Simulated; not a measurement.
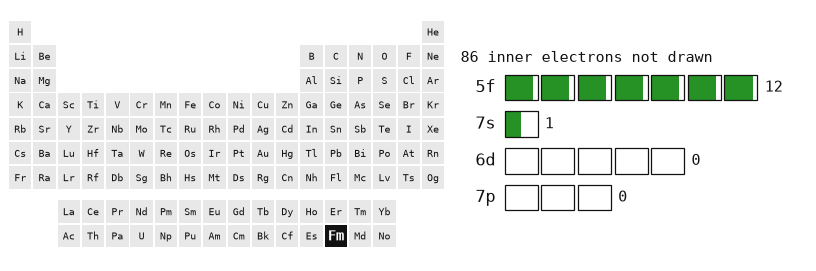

Fig. 1: Left, the place of fermium in the periodic table; right, the outer shells as the input fills them: a box for each of the 2l + 1 orbitals, shaded by the share of the shell that is filled, with the electron count at the right.

# Atomic calculation for Fm⁺

System: the fermium ion Fm⁺ in the configuration [Rn] 5f12 7s1 (5f5/2: 6, 5f7/2: 6).
Method: Dirac Kohn-Sham, LDA (Slater exchange, Perdew-Wang correlation), spin-unpolarised, spherical densities, finite nucleus (the in-house radial solver).

## The program's output
```
1s1/2   1   2.0000       -5219.95533674
2s1/2   1   2.0000       -1007.46839872
2p1/2   1   2.0000        -976.17033192
2p3/2   1   4.0000        -761.55185823
3s1/2   1   2.0000        -261.01305611
3p1/2   1   2.0000        -246.29544893
3p3/2   1   4.0000        -195.78039563
3d3/2   1   4.0000        -172.45641025
3d5/2   1   6.0000        -162.74109716
4s1/2   1   2.0000         -69.69093836
4p1/2   1   2.0000         -62.81090042
4p3/2   1   4.0000         -49.08903823
4d3/2   1   4.0000         -38.17509834
4d5/2   1   6.0000         -35.73808267
4f5/2   1   6.0000         -21.34054639
4f7/2   1   8.0000         -20.66350148
5s1/2   1   2.0000         -16.17913823
5p1/2   1   2.0000         -13.32257012
5p3/2   1   4.0000          -9.74675630
5d3/2   1   4.0000          -5.55675971
5d5/2   1   6.0000          -5.02857417
5f5/2   1   6.0000          -0.47432923
5f7/2   1   6.0000          -0.40224368
6s1/2   1   2.0000          -2.44629920
6p1/2   1   2.0000          -1.59859319
6p3/2   1   4.0000          -1.05837329
7s1/2   1   1.0000          -0.36271871
6d3/2   1   0.0000          -0.25544222
6d5/2   1   0.0000          -0.23251659
7p1/2   1   0.0000          -0.22844048
7p3/2   1   0.0000          -0.18381176
Etot -34864.09336822455
Ekin 44851.1339840571
Encl -92006.56299535546
Eh 12835.075506933783
Exc -543.73986385998
err 1.138007897394671e-08
it 16
```

## Orbitals

| orbital | occupation | energy (eV) | ⟨r⟩ (bohr) | outer maximum (bohr) |
| --- | --- | --- | --- | --- |
| 1s | 2 | −142042.2 | 0.01202 | 0.00693 |
| 2s | 2 | −27414.6 | 0.04951 | 0.0426 |
| 2p1/2 | 2 | −26562.9 | 0.03952 | 0.0295 |
| 2p3/2 | 4 | −20722.9 | 0.05090 | 0.0396 |
| 3s | 2 | −7102.5 | 0.1295 | 0.121 |
| 3p1/2 | 2 | −6702.0 | 0.1209 | 0.111 |
| 3p3/2 | 4 | −5327.5 | 0.1412 | 0.131 |
| 3d3/2 | 4 | −4692.8 | 0.1211 | 0.0998 |
| 3d5/2 | 6 | −4428.4 | 0.1270 | 0.105 |
| 4s | 2 | −1896.4 | 0.2794 | 0.268 |
| 4p1/2 | 2 | −1709.2 | 0.2761 | 0.263 |
| 4p3/2 | 4 | −1335.8 | 0.3150 | 0.300 |
| 4d3/2 | 4 | −1038.8 | 0.3086 | 0.287 |
| 4d5/2 | 6 | −972.483 | 0.3197 | 0.297 |
| 4f5/2 | 6 | −580.706 | 0.3023 | 0.247 |
| 4f7/2 | 8 | −562.283 | 0.3076 | 0.252 |
| 5s | 2 | −440.257 | 0.5672 | 0.544 |
| 5p1/2 | 2 | −362.526 | 0.5837 | 0.555 |
| 5p3/2 | 4 | −265.223 | 0.6658 | 0.629 |
| 5d3/2 | 4 | −151.207 | 0.7280 | 0.666 |
| 5d5/2 | 6 | −136.834 | 0.7563 | 0.689 |
| 6s | 2 | −66.567 | 1.256 | 1.14 |
| 6p1/2 | 2 | −43.500 | 1.401 | 1.24 |
| 6p3/2 | 4 | −28.800 | 1.691 | 1.46 |
| 5f5/2 | 6 | −12.907 | 1.101 | 0.819 |
| 5f7/2 | 6 | −10.946 | 1.148 | 0.837 |
| 7s | 1 | −9.870 | 3.459 | 3.01 |
| 6d3/2 | 0 | −6.951 | 2.875 | 2.14 |
| 6d5/2 | 0 | −6.327 | 3.085 | 2.31 |
| 7p1/2 | 0 | −6.216 | 4.295 | 3.71 |
| 7p3/2 | 0 | −5.002 | 5.020 | 4.41 |

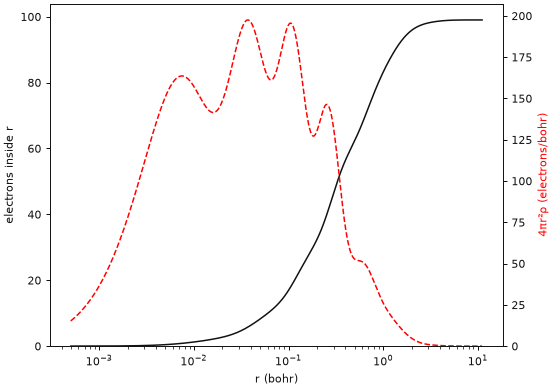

Fig. 2: The number of electrons inside radius r (solid) and the radial density 4πr²ρ (dashed). The count levels off at 99 electrons. Half of them lie within 0.325 bohr, 90 % within 1.29 bohr and 99 % within 2.91 bohr. The radial density has minima at 0.0160, 0.0653 and 0.183 bohr, where the count stands at 2.1, 10.8 and 30.3; these part the shells that the density resolves.

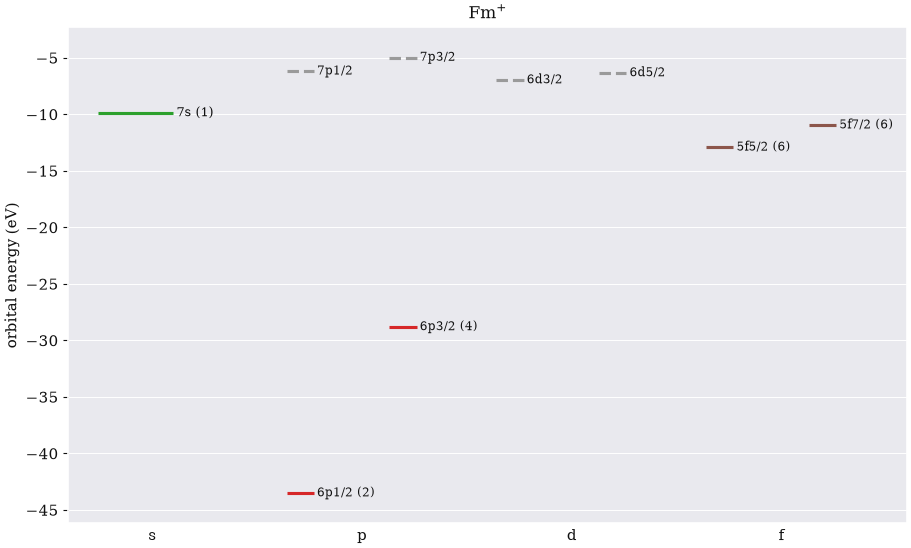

Fig. 3: The outer levels are drawn by angular momentum (occupations in brackets, the lower j at the left of each column, empty levels dashed). The highest occupied level is 7s at −9.87 eV. From the top down the occupied levels run 7s (−9.87 eV), 5f7/2 (−10.9 eV), 5f5/2 (−12.9 eV), 6p3/2 (−28.8 eV), 6p1/2 (−43.5 eV). The lowest empty level drawn is 6d3/2 at −6.95 eV. Spin-orbit splittings: 7p 1.21 eV, 6d 0.624 eV, 5f 1.96 eV, 6p 14.7 eV.

## Input file
```
Z 100
configuration [Rn] 5f12 7s1 6d0 7p0
relativity Dirac
functional lda,pw
spin unpolarised
j_filling energy
nucleus finite rms 5.8852 fm
c 137.035999084
```

Energies in input and log are in hartree, lengths in bohr (the nuclear radius in fm).

## Summary

- outcome: converged
- total energy: −34864.0934 hartree
- kinetic energy: 44851.1340 hartree
- electron–nucleus energy: −92006.5630 hartree
- Hartree energy: 12835.0755 hartree
- exchange–correlation energy: −543.739864 hartree
- radius at density 0.001 e/bohr³: 4.35 bohr
- SCF iterations: 16
- hardware: 1 CPU thread, shared host

Run time: the run behind this needed 0.21 s of wall time on one thread (processor not recorded).
